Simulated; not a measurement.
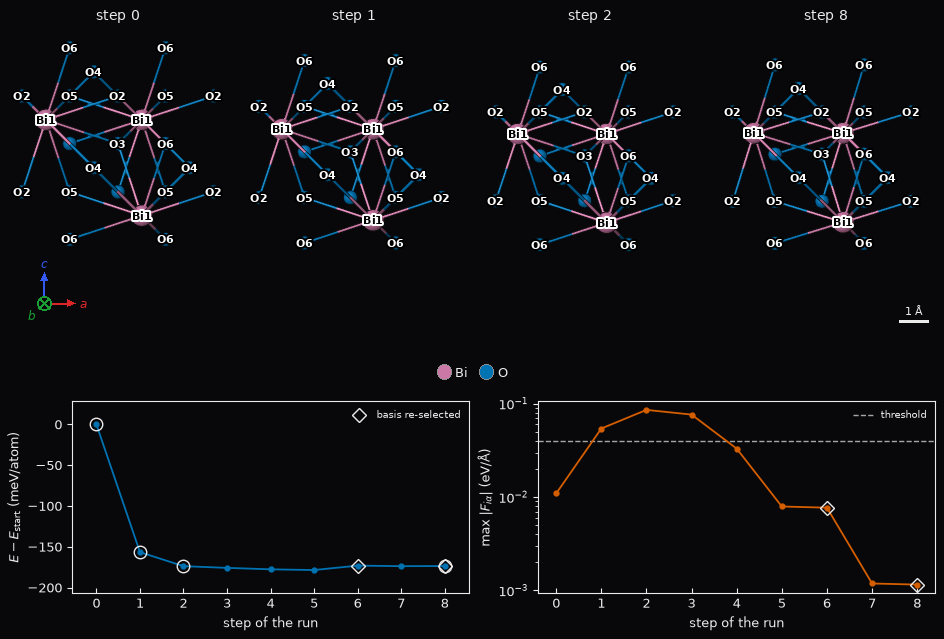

Frames of a relaxation of crystalline BiO$_{5}$ (a generated structure, set up in F-43m) (coarse preliminary run), marked on the history of the run. A ball-and-stick model of the atoms within 4.2 Å of the atom that moves most (axes of the conventional cell (4 times the calculation's cell)), seen along the b axis. Lengths and directions refer to the drawn axes.

Level of theory: DFT PBE, scalar-relativistic, plane waves, PAW.

Input file:
```yaml
crystal:
  lattice:
    - [0.0, 3.39711377, 3.39711377]
    - [3.39711377, 0.0, 3.39711377]
    - [3.39711377, 3.39711377, 0.0]
  atoms:
    - { symbol: Bi, position: [0.5, 0.5, 0.5] }
    - { symbol: O, position: [0.37197143, 0.87600952, 0.87600952] }
    - { symbol: O, position: [0.87600952, 0.87600952, 0.87600952] }
    - { symbol: O, position: [0.25, 0.25, 0.25] }
    - { symbol: O, position: [0.87600952, 0.87600952, 0.37197143] }
    - { symbol: O, position: [0.87600952, 0.37197143, 0.87600952] }
basis:
  ecutwfc: 420
kpoints:
  mp_grid: { grid: [4, 4, 4] }
hamiltonian:
  xc: pbe
scf:
  occupations: { method: gaussian, width: 0.1 }
  lower_state_search: "off"
output:
  forces: true
  stress: true
  eigenvalues: true
relax:
  adjacent_minimum: "off"
  f_tol: 0.04
  max_steps: 70
  cell: { stress_tol: 0.4 }
```

Run as
```bash
dft run input.yaml --threads 1 --pin off --max-ram 2560MiB --backend cpu --events-out ev --progress --plain --runs-dir out
```

> What happens along the run?

Over 6 accepted moves (8 points after the start) the energy falls by 174 meV per atom. The largest force component goes from 0.011 to 0.0012 eV/Å. Pressure: −17.73 GPa at the start and −0.01 GPa at the end. The SCF was repeated twice at an unchanged geometry on a basis and grid sized afresh for the cell, which shifted the energy by 5.4 meV per atom at most. The largest moves relative to the cell, 0.066 Å, are those of O2, O3, O5 and O6. O3 goes along [1 −1 1]. Bi stays in place. The volume changes by −19.4 %, with a = b = c 6.794 → 6.323 Å (−6.9 %). Near-neighbour distances that change, for instance: Bi1–O4 2.942 → 2.738 Å, Bi1–O2 2.819 → 2.636 Å. The space group stays F-43m (No. 216). Energy changes below include the shifts from bases selected anew. From step 0 to 1: volume −13.9 %, energy −157 meV per atom. From step 1 to 2: volume −7.7 %, energy −17.2 meV per atom. From step 2 to 8: O atoms move most (0.06 Å), volume +1.4 %, energy +0.1 meV per atom.

Limits of the set-up: an odd number of electrons was run without spin polarisation, which fails if the electron would localise.

Cost: the PBE cell relaxation behind this (6 atoms in its input) took 19 s (wall time) on one thread of Arm Neoverse V2, with a peak memory of 0.33 GiB. The host was shared with other jobs. The program was a development build.
